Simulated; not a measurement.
## Single-point calculation, with input and output: CH$_{5}$FOSn (charge +1)

The run: single-point calculation of CH$_{5}$FOSn, charge +1, multiplicity 2. Method and program: PBE/def2-SVP, UKS, core potentials def2-SVP.

The geometry was optimised with B3LYP/def2-SVP.

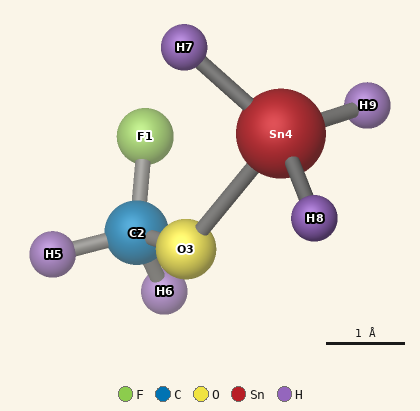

The structure (ball-and-stick view, seen at a tilt; atoms are numbered from 1 in the order of the input). Sticks mark near contacts. Bond lengths as drawn: C–F 1.34 Å, C–H 1.13 Å, C–O 1.32 Å, H–Sn 1.70 Å and O–Sn 2.26 Å.

### Summary

- outcome: converged
- total energy: −429.716232 hartree
- basis functions: 93
- ⟨S²⟩: 0.753
- SCF solution under orbital rotations: stable
- hardware: 1 thread of Arm Neoverse V2, 24 GiB of memory available, shared host
- wall time: 5.4 s
- peak memory: 0.14 GiB

### Input file
```yaml
crystal:
  periodic: [false, false, false]
  atoms:
    - {symbol: F, position_ang: [-0.504343, 1.695045, 0.452020]}
    - {symbol: C, position_ang: [-1.308255, 0.630683, 0.317099]}
    - {symbol: O, position_ang: [-0.696186, -0.492293, -0.017663]}
    - {symbol: Sn, position_ang: [1.516131, -0.778293, -0.377484]}
    - {symbol: H, position_ang: [-1.896413, 0.449832, 1.266326]}
    - {symbol: H, position_ang: [-2.121210, 0.835779, -0.442401]}
    - {symbol: H, position_ang: [2.037707, -0.325812, 1.177337]}
    - {symbol: H, position_ang: [1.385147, -2.423916, -0.763434]}
    - {symbol: H, position_ang: [1.675922, 0.362674, -1.628901]}
basis:
  gaussian: {orbitals: def2-SVP}
magnetization: {spin_polarized: true, initial_magnetization: 1}
total_charge: 1
hamiltonian: {xc: pbe}
```

Run as:
```bash
dft run in.yaml --threads 1 --pin off --max-ram 3480MiB --events-out events.jsonl --progress --plain --runs-dir runs
```

### What the program printed
```
Functional definition: PBE
  name "PBE"
  parameter kappa = 0.804
  parameter beta = 0.06672455060314922
  exchange = pbe_x(kappa = kappa, mu = beta*pi^2/3)
  correlation = pbe_c(beta = beta)
1030 factors; their error is unknown
mean field evaluation 1: about -11671.0301 eV, gradient 6.5e1 eV
mean field evaluation 2: about -11236.0498 eV, gradient 2.1e2 eV
mean field evaluation 4: about -11682.1216 eV, gradient 5.3e1 eV
mean field evaluation 8: about -11693.2063 eV, gradient 6.1e-1 eV
mean field evaluation 16: about -11693.1743 eV, gradient 1.5e-3 eV
mean field -11693.17431525 eV, -429.7162301673 hartree, gradient 1.5e-5 eV, S^2 0.752606; 2 other end points of the search recorded, 0 dependent functions left out
reference -11693.17435580 eV, -429.7162316573 hartree; 25, 24 occupied and 68, 69 virtual orbitals, 1030 factors
Total energy: -11693.17435580 eV, -429.7162316573 hartree
```
